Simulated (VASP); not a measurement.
**Run report: Ta₃Au₂AsO₁₃, geometry relaxation (part 1 of 7)**

The run: geometry relaxation of Ta₃Au₂AsO₁₃ (P-6, 19 atoms in the cell). Method and program: Kohn-Sham DFT of a periodic cell, PBE with TS, VASP PAW PBE potentials, recommended (VASP 6.6.1).

The structure was built on a prototype by a generator; it need not be a known phase. The run did not end well. It belongs to a series of runs on one base structure; here: dispersion = TS.

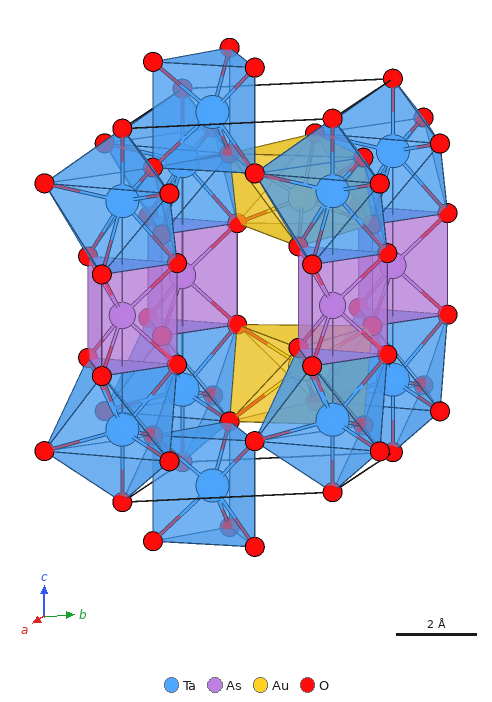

The starting structure (polyhedral view of the cell of the calculation, seen slightly off an axis; polyhedra are completed across the faces of the cell).

### INCAR
```
PREC     = Accurate       # precision mode
ENCUT    = 600            # plane-wave cutoff, eV
EDIFF    = 1E-6           # SCF threshold, eV
ISMEAR   = -1             # smearing method
SIGMA    = 0.05           # smearing width, eV
LREAL    = False          # projectors in reciprocal space
LASPH    = True           # aspherical terms in the spheres
NELM     = 100            # most SCF steps
ALGO     = Normal         # electronic algorithm
ISIF     = 3              # what is computed and relaxed
LWAVE    = False          # write WAVECAR
LCHARG   = False          # write CHGCAR
GGA      = PE             # functional
IVDW     = 2              # dispersion correction
IBRION   = 2              # ionic algorithm
NSW      = 40             # ionic steps
EDIFFG   = -0.01          # ionic threshold
KPAR     = 4
```

### KPOINTS
```
Automatic mesh
0
Gamma
  6 6 3
```

### POSCAR
```
Ta3AsAu2O13
1.0
    5.4520400000      0.0000000000      0.0000000000
   -2.7260200000      4.7216100000      0.0000000000
    0.0000000000      0.0000000000      9.5790200000
Ta As Au O
3 1 2 13
Direct
    0.0000000000      0.0000000000      0.1940800000
    0.0000000000      0.0000000000      0.8059200000
    0.6666700000      0.3333300000      0.0000000000
    0.0000000000      0.0000000000      0.5000000000
    0.3333300000      0.6666700000      0.2742800000
    0.3333300000      0.6666700000      0.7257200000
    0.0000000000      0.0000000000      0.0000000000
    0.2394700000      0.9712900000      0.3640200000
    0.0287100000      0.2681800000      0.3640200000
    0.7318200000      0.7605300000      0.3640200000
    0.2394700000      0.9712900000      0.6359800000
    0.0287100000      0.2681800000      0.6359800000
    0.7318200000      0.7605300000      0.6359800000
    0.3845200000      0.3342500000      0.8584400000
    0.6657500000      0.0502600000      0.8584400000
    0.9497400000      0.6154800000      0.8584400000
    0.3845200000      0.3342500000      0.1415600000
    0.6657500000      0.0502600000      0.1415600000
    0.9497400000      0.6154800000      0.1415600000
```

Machine: 4 threads of AMD EPYC (Zen 5), 192 GiB of memory available, shared host.

Launch command:
```bash
cat potpaw_PBE.64/Ta_pv/POTCAR potpaw_PBE.64/As/POTCAR potpaw_PBE.64/Au/POTCAR potpaw_PBE.64/O/POTCAR > POTCAR
mpirun -np 4 vasp_std > vasp.out
```

### OSZICAR
```
N       E                     dE             d eps       ncg     rms          rms(c)
DAV:   1     0.128875240241E+04    0.12888E+04   -0.82265E+04  6560   0.185E+03
DAV:   2    -0.527110364397E+02   -0.13415E+04   -0.12951E+04  7388   0.456E+02
DAV:   3    -0.170220460624E+03   -0.11751E+03   -0.11571E+03  8004   0.132E+02
DAV:   4    -0.173026672052E+03   -0.28062E+01   -0.27786E+01  7704   0.206E+01
DAV:   5    -0.173104676437E+03   -0.78004E-01   -0.77854E-01  7816   0.312E+00    0.625E+01
DAV:   6    -0.143153092950E+03    0.29952E+02   -0.24005E+02  7422   0.632E+01    0.463E+01
DAV:   7    -0.137605198264E+03    0.55479E+01   -0.27161E+01  7596   0.304E+01    0.178E+01
DAV:   8    -0.137562195964E+03    0.43002E-01   -0.59695E+00  7488   0.101E+01    0.806E+00
DAV:   9    -0.137407315193E+03    0.15488E+00   -0.81915E-01  8768   0.493E+00    0.145E+00
DAV:  10    -0.137402146683E+03    0.51685E-02   -0.13389E-01  7504   0.175E+00    0.118E+00
DAV:  11    -0.137403470756E+03   -0.13241E-02   -0.37626E-02  8120   0.874E-01    0.466E-01
DAV:  12    -0.137402013939E+03    0.14568E-02   -0.11150E-02  8936   0.522E-01    0.152E-01
DAV:  13    -0.137402135035E+03   -0.12110E-03   -0.19228E-03  7528   0.193E-01    0.541E-02
DAV:  14    -0.137402166757E+03   -0.31722E-04   -0.25168E-04  8376   0.718E-02    0.249E-02
DAV:  15    -0.137402179150E+03   -0.12393E-04   -0.32323E-05  7784   0.251E-02    0.137E-02
DAV:  16    -0.137402183447E+03   -0.42969E-05   -0.93620E-06  7056   0.129E-02    0.535E-03
DAV:  17    -0.137402185374E+03   -0.19271E-05   -0.44218E-06  6550   0.933E-03    0.386E-03
DAV:  18    -0.137402185559E+03   -0.18465E-06   -0.47232E-07  3736   0.400E-03
   1 F= -.14072241E+03 E0= -.14065273E+03  d E =-.140722E+03
       N       E                     dE             d eps       ncg     rms          rms(c)
DAV:   1    -0.137668576567E+03   -0.26639E+00   -0.19011E+01  6560   0.205E+01    0.481E+00
DAV:   2    -0.137403457491E+03    0.26512E+00   -0.14738E+00  6812   0.572E+00    0.311E+00
DAV:   3    -0.137360075369E+03    0.43382E-01   -0.11266E-01  7952   0.201E+00    0.116E+00
DAV:   4    -0.137348459218E+03    0.11616E-01   -0.70696E-02  7632   0.159E+00    0.113E+00
DAV:   5    -0.137346918372E+03    0.15408E-02   -0.84717E-03  7678   0.489E-01    0.551E-01
DAV:   6    -0.137346661175E+03    0.25720E-03   -0.29663E-03  8264   0.261E-01    0.247E-01
DAV:   7    -0.137346669363E+03   -0.81882E-05   -0.47661E-04  7920   0.114E-01    0.391E-02
DAV:   8    -0.137346661265E+03    0.80981E-05   -0.92122E-05  8176   0.432E-02    0.286E-02
DAV:   9    -0.137346661888E+03   -0.62301E-06   -0.18429E-05  8640   0.201E-02    0.110E-02
DAV:  10    -0.137346662546E+03   -0.65759E-06   -0.45366E-06  6712   0.917E-03
   2 F= -.14074004E+03 E0= -.14067222E+03  d E =-.176307E-01
       N       E                     dE             d eps       ncg     rms          rms(c)
DAV:   1    -0.137439611450E+03   -0.92950E-01   -0.30267E+00  6560   0.821E+00    0.191E+00
DAV:   2    -0.137397583407E+03    0.42028E-01   -0.23046E-01  6714   0.229E+00    0.129E+00
DAV:   3    -0.137390894586E+03    0.66888E-02   -0.17148E-02  8204   0.771E-01    0.516E-01
DAV:   4    -0.137389031455E+03    0.18631E-02   -0.12009E-02  7608   0.647E-01    0.488E-01
DAV:   5    -0.137388609408E+03    0.42205E-03   -0.15723E-03  7744   0.225E-01    0.221E-01
DAV:   6    -0.137388557071E+03    0.52337E-04   -0.49487E-04  7888   0.100E-01    0.924E-02
DAV:   7    -0.137388549376E+03    0.76951E-05   -0.59302E-05  7678   0.376E-02    0.142E-02
DAV:   8    -0.137388548266E+03    0.11102E-05   -0.11263E-05  8016   0.160E-02    0.109E-02
DAV:   9    -0.137388547513E+03    0.75299E-06   -0.18606E-06  4558   0.724E-03
   3 F= -.14075251E+03 E0= -.14068394E+03  d E =-.300977E-01
       N       E                     dE             d eps       ncg     rms          rms(c)
DAV:   1    -0.137388294686E+03    0.25358E-03   -0.87814E+00  6744   0.119E+01    0.983E-01
DAV:   2    -0.137400150480E+03   -0.11856E-01   -0.20861E-01  7624   0.172E+00    0.754E-01
DAV:   3    -0.137398076137E+03    0.20743E-02   -0.53406E-03  7824   0.395E-01    0.371E-01
DAV:   4    -0.137397426114E+03    0.65002E-03   -0.42756E-03  7560   0.355E-01    0.294E-01
DAV:   5    -0.137397403454E+03    0.22660E-04   -0.98200E-04  7680   0.154E-01    0.903E-02
DAV:   6    -0.137397375531E+03    0.27923E-04   -0.28327E-04  7704   0.804E-02    0.401E-02
DAV:   7    -0.137397368898E+03    0.66332E-05   -0.39759E-05  7668   0.315E-02    0.179E-02
DAV:   8    -0.137397367765E+03    0.11330E-05   -0.18976E-05  6942   0.184E-02    0.665E-03
DAV:   9    -0.137397367864E+03   -0.99648E-07   -0.15888E-06  4930   0.593E-03
   4 F= -.14077105E+03 E0= -.14070504E+03  d E =-.185392E-01
       N       E                     dE             d eps       ncg     rms          rms(c)
DAV:   1    -0.137396065193E+03    0.13026E-02   -0.36407E-01  6768   0.243E+00    0.197E-01
DAV:   2    -0.137396545706E+03   -0.48051E-03   -0.84914E-03  7624   0.351E-01    0.158E-01
DAV:   3    -0.137396460337E+03    0.85368E-04   -0.22727E-04  7848   0.820E-02    0.777E-02
DAV:   4    -0.137396428421E+03    0.31916E-04   -0.19201E-04  7528   0.737E-02    0.616E-02
DAV:   5    -0.137396429041E+03   -0.61954E-06   -0.43528E-05  7768   0.311E-02    0.195E-02
DAV:   6    -0.137396428238E+03    0.80275E-06   -0.12653E-05  7312   0.175E-02    0.873E-03
DAV:   7    -0.137396428151E+03    0.87657E-07   -0.18875E-06  3768   0.682E-03
   5 F= -.14077208E+03 E0= -.14070664E+03  d E =-.195700E-01
       N       E                     dE             d eps       ncg     rms          rms(c)
DAV:   1    -0.137395788663E+03    0.63958E-03   -0.51395E-02  6720   0.914E-01    0.745E-02
DAV:   2    -0.137395854424E+03   -0.65761E-04   -0.11984E-03  7600   0.132E-01    0.597E-02
DAV:   3    -0.137395843069E+03    0.11355E-04   -0.33065E-05  7872   0.296E-02    0.298E-02
DAV:   4    -0.137395838964E+03    0.41055E-05   -0.24903E-05  7568   0.281E-02    0.245E-02
DAV:   5    -0.137395838875E+03    0.89180E-07   -0.62362E-06  7136   0.127E-02
   6 F= -.14077223E+03 E0= -.14070700E+03  d E =-.197194E-01
       N       E                     dE             d eps       ncg     rms          rms(c)
DAV:   1    -0.137392180183E+03    0.36588E-02   -0.25655E+00  6560   0.621E+00    0.629E-01
DAV:   2    -0.137391296528E+03    0.88366E-03   -0.80073E-02  7166   0.123E+00    0.461E-01
DAV:   3    -0.137390129329E+03    0.11672E-02   -0.36593E-03  7662   0.348E-01    0.193E-01
DAV:   4    -0.137389699604E+03    0.42972E-03   -0.26093E-03  7608   0.246E-01    0.182E-01
DAV:   5    -0.137389697071E+03    0.25333E-05   -0.27721E-04  8288   0.777E-02    0.102E-01
DAV:   6    -0.137389694914E+03    0.21572E-05   -0.73523E-05  9478   0.455E-02    0.525E-02
DAV:   7    -0.137389696740E+03   -0.18256E-05   -0.25286E-05  7784   0.254E-02    0.776E-03
DAV:   8    -0.137389696548E+03    0.19120E-06   -0.40766E-06  6680   0.914E-03
   7 F= -.14077718E+03 E0= -.14071299E+03  d E =-.495475E-02
       N       E                     dE             d eps       ncg     rms          rms(c)
DAV:   1    -0.137385301690E+03    0.43950E-02   -0.74125E-01  6560   0.334E+00    0.337E-01
DAV:   2    -0.137385061971E+03    0.23972E-03   -0.22987E-02  7232   0.659E-01    0.250E-01
DAV:   3    -0.137384732605E+03    0.32937E-03   -0.10290E-03  7694   0.184E-01    0.105E-01
DAV:   4    -0.137384609151E+03    0.12345E-03   -0.73732E-04  7608   0.132E-01    0.988E-02
DAV:   5    -0.137384609698E+03   -0.54773E-06   -0.80754E-05  8296   0.420E-02    0.544E-02
DAV:   6    -0.137384609840E+03   -0.14132E-06   -0.21212E-05  8606   0.249E-02    0.284E-02
DAV:   7    -0.137384611360E+03   -0.15206E-05   -0.72755E-06  6872   0.135E-02    0.410E-03
DAV:   8    -0.137384611268E+03    0.92752E-07   -0.10517E-06  3930   0.500E-03
   8 F= -.14077806E+03 E0= -.14071447E+03  d E =-.582845E-02
       N       E                     dE             d eps       ncg     rms          rms(c)
DAV:   1    -0.137385507342E+03   -0.89598E-03   -0.20630E+00  6560   0.518E+00    0.284E-01
DAV:   2    -0.137389195374E+03   -0.36880E-02   -0.48256E-02  7314   0.918E-01    0.183E-01
DAV:   3    -0.137389002886E+03    0.19249E-03   -0.17685E-03  7824   0.208E-01    0.106E-01
DAV:   4    -0.137388882277E+03    0.12061E-03   -0.53181E-04  7352   0.920E-02    0.513E-02
DAV:   5    -0.137388870936E+03    0.11341E-04   -0.17272E-04  8048   0.595E-02    0.182E-02
DAV:   6    -0.137388869940E+03    0.99560E-06   -0.30154E-05  7534   0.241E-02    0.126E-02
DAV:   7    -0.137388869927E+03    0.13120E-07   -0.55703E-06  7208   0.984E-03
   9 F= -.14078018E+03 E0= -.14071751E+03  d E =-.212790E-02
       N       E                     dE             d eps       ncg     rms          rms(c)
DAV:   1    -0.137388587505E+03    0.28244E-03   -0.34512E-02  6560   0.669E-01    0.426E-02
DAV:   2    -0.137388629693E+03   -0.42188E-04   -0.87645E-04  7614   0.137E-01    0.313E-02
DAV:   3    -0.137388624132E+03    0.55601E-05   -0.65468E-05  7440   0.417E-02    0.154E-02
DAV:   4    -0.137388622202E+03    0.19302E-05   -0.14638E-05  7192   0.142E-02    0.822E-03
DAV:   5    -0.137388621507E+03    0.69543E-06   -0.37900E-06  6136   0.103E-02
  10 F= -.14078020E+03 E0= -.14071740E+03  d E =-.214608E-02
       N       E                     dE             d eps       ncg     rms          rms(c)
DAV:   1    -0.137386286335E+03    0.23359E-02   -0.16137E+00  6560   0.476E+00    0.252E-01
DAV:   2    -0.137389632067E+03   -0.33457E-02   -0.37538E-02  7522   0.786E-01    0.193E-01
DAV:   3    -0.137389489469E+03    0.14260E-03   -0.95521E-04  7790   0.161E-01    0.966E-02
DAV:   4    -0.137389412873E+03    0.76595E-04   -0.27307E-04  7438   0.763E-02    0.627E-02
DAV:   5    -0.137389399833E+03    0.13040E-04   -0.11478E-04  7496   0.492E-02    0.131E-02
DAV:   6    -0.137389399507E+03    0.32554E-06   -0.18942E-05  7502   0.186E-02    0.111E-02
DAV:   7    -0.137389399083E+03    0.42415E-06   -0.14163E-06  3998   0.578E-03
  11 F= -.14078147E+03 E0= -.14071873E+03  d E =-.126803E-02
       N       E                     dE             d eps       ncg     rms          rms(c)
DAV:   1    -0.137389406987E+03   -0.74796E-05   -0.93463E-04  6636   0.113E-01    0.778E-03
DAV:   2    -0.137389408347E+03   -0.13603E-05   -0.22639E-05  7688   0.213E-02    0.714E-03
DAV:   3    -0.137389408082E+03    0.26505E-06   -0.15329E-06  3460   0.699E-03
  12 F= -.14078147E+03 E0= -.14071873E+03  d E =-.127301E-02
       N       E                     dE             d eps       ncg     rms          rms(c)
DAV:   1    -0.137387256897E+03    0.21515E-02   -0.22674E-01  6560   0.198E+00    0.257E-01
DAV:   2    -0.137387253792E+03    0.31044E-05   -0.62944E-03  7528   0.350E-01    0.190E-01
DAV:   3    -0.137387176844E+03    0.76948E-04   -0.24422E-04  7670   0.969E-02    0.871E-02
DAV:   4    -0.137387149860E+03    0.26984E-04   -0.18566E-04  7328   0.777E-02    0.520E-02
DAV:   5    -0.137387148617E+03    0.12426E-05   -0.26940E-05  7830   0.276E-02    0.198E-02
DAV:   6    -0.137387149232E+03   -0.61492E-06   -0.61820E-06  7072   0.107E-02
  13 F= -.14078158E+03 E0= -.14071890E+03  d E =-.106775E-03
       N       E                     dE             d eps       ncg     rms          rms(c)
DAV:   1    -0.137387166781E+03   -0.18164E-04   -0.17069E-05  7192   0.249E-02    0.912E-03
DAV:   2    -0.137387164803E+03    0.19788E-05   -0.13077E-05  7584   0.248E-02    0.795E-03
DAV:   3    -0.137387164726E+03    0.76272E-07   -0.11943E-06  3822   0.592E-03
  14 F= -.14078160E+03 E0= -.14071892E+03  d E =-.130123E-03
       N       E                     dE             d eps       ncg     rms          rms(c)
DAV:   1    -0.137391243549E+03   -0.40787E-02   -0.20500E-01  6560   0.191E+00    0.265E-01
DAV:   2    -0.137390816944E+03    0.42661E-03   -0.62853E-03  7544   0.351E-01    0.138E-01
DAV:   3    -0.137390694013E+03    0.12293E-03   -0.34353E-04  7814   0.996E-02    0.513E-02
DAV:   4    -0.137390656754E+03    0.37259E-04   -0.18397E-04  7752   0.803E-02    0.489E-02
DAV:   5    -0.137390650539E+03    0.62153E-05   -0.27841E-05  7742   0.267E-02    0.208E-02
DAV:   6    -0.137390648622E+03    0.19163E-05   -0.81026E-06  7432   0.121E-02    0.974E-03
DAV:   7    -0.137390647506E+03    0.11163E-05   -0.10020E-06  4042   0.555E-03    0.320E-03
DAV:   8    -0.137390647282E+03    0.22375E-06   -0.53952E-07  3454   0.291E-03
  15 F= -.14078201E+03 E0= -.14071946E+03  d E =-.405323E-03
       N       E                     dE             d eps       ncg     rms          rms(c)
DAV:   1    -0.137390552616E+03    0.94890E-04   -0.18501E-04  6568   0.573E-02    0.792E-03
DAV:   2    -0.137390552215E+03    0.40083E-06   -0.56969E-06  7264   0.102E-02
  16 F= -.14078203E+03 E0= -.14071947E+03  d E =-.420310E-03
       N       E                     dE             d eps       ncg     rms          rms(c)
DAV:   1    -0.137390263916E+03    0.28870E-03   -0.16089E-03  6560   0.168E-01    0.235E-02
DAV:   2    -0.137390260810E+03    0.31063E-05   -0.51984E-05  7656   0.348E-02    0.148E-02
DAV:   3    -0.137390260262E+03    0.54721E-06   -0.25967E-06  4582   0.102E-02
  17 F= -.14078202E+03 E0= -.14071946E+03  d E =-.419807E-03
       N       E                     dE             d eps       ncg     rms          rms(c)
DAV:   1    -0.137390429945E+03   -0.16913E-03   -0.95471E-02  6568   0.115E+00    0.637E-02
DAV:   2    -0.137390580044E+03   -0.15010E-03   -0.18375E-03  7272   0.168E-01    0.371E-02
DAV:   3    -0.137390571904E+03    0.81406E-05   -0.42378E-05  8052   0.280E-02    0.239E-02
DAV:   4    -0.137390569067E+03    0.28364E-05   -0.16990E-05  7480   0.185E-02    0.931E-03
DAV:   5    -0.137390569052E+03    0.14981E-07   -0.43477E-06  6792   0.109E-02
  18 F= -.14078203E+03 E0= -.14071958E+03  d E =-.886386E-05
       N       E                     dE             d eps       ncg     rms          rms(c)
DAV:   1    -0.137390660168E+03   -0.91100E-04   -0.88004E-02  6568   0.110E+00    0.625E-02
DAV:   2    -0.137390799266E+03   -0.13910E-03   -0.16935E-03  7272   0.162E-01    0.364E-02
DAV:   3    -0.137390791499E+03    0.77674E-05   -0.39889E-05  8052   0.286E-02    0.242E-02
DAV:   4    -0.137390788576E+03    0.29231E-05   -0.17703E-05  7408   0.184E-02    0.887E-03
DAV:   5    -0.137390788693E+03   -0.11759E-06   -0.40836E-06  6712   0.105E-02
  19 F= -.14078199E+03 E0= -.14071965E+03  d E =0.340700E-04
       N       E                     dE             d eps       ncg     rms          rms(c)
DAV:   1    -0.137392556031E+03   -0.17675E-02   -0.12629E-01  6560   0.141E+00    0.148E-01
DAV:   2    -0.137392533710E+03    0.22321E-04   -0.33087E-03  7160   0.233E-01    0.669E-02
DAV:   3    -0.137392493447E+03    0.40263E-04   -0.12573E-04  8182   0.506E-02    0.322E-02
DAV:   4    -0.137392483096E+03    0.10351E-04   -0.48382E-05  7680   0.295E-02    0.142E-02
DAV:   5    -0.137392481713E+03    0.13826E-05   -0.70334E-06  6890   0.129E-02    0.763E-03
DAV:   6    -0.137392481081E+03    0.63219E-06   -0.18177E-06  3748   0.579E-03
  20 F= -.14078212E+03 E0= -.14071988E+03  d E =-.129276E-03
       N       E                     dE             d eps       ncg     rms          rms(c)
DAV:   1    -0.137394204485E+03   -0.17228E-02   -0.13558E-01  6560   0.146E+00    0.152E-01
DAV:   2    -0.137394182575E+03    0.21910E-04   -0.35271E-03  7144   0.240E-01    0.679E-02
DAV:   3    -0.137394140178E+03    0.42397E-04   -0.13703E-04  8118   0.539E-02    0.345E-02
DAV:   4    -0.137394129821E+03    0.10357E-04   -0.49308E-05  7680   0.299E-02    0.126E-02
DAV:   5    -0.137394128340E+03    0.14814E-05   -0.82938E-06  7490   0.147E-02    0.883E-03
DAV:   6    -0.137394127645E+03    0.69474E-06   -0.18590E-06  3802   0.576E-03
  21 F= -.14078216E+03 E0= -.14072002E+03  d E =-.166905E-03
       N       E                     dE             d eps       ncg     rms          rms(c)
DAV:   1    -0.137394408195E+03   -0.27986E-03   -0.19553E-02  6584   0.543E-01    0.346E-02
```

Timing: the VASP run behind this (19 atoms in its input) was stopped at its time limit after 55 min of wall time on 4 MPI ranks of AMD EPYC 9R45 (Zen 5). The machine was shared, so the time is rough.
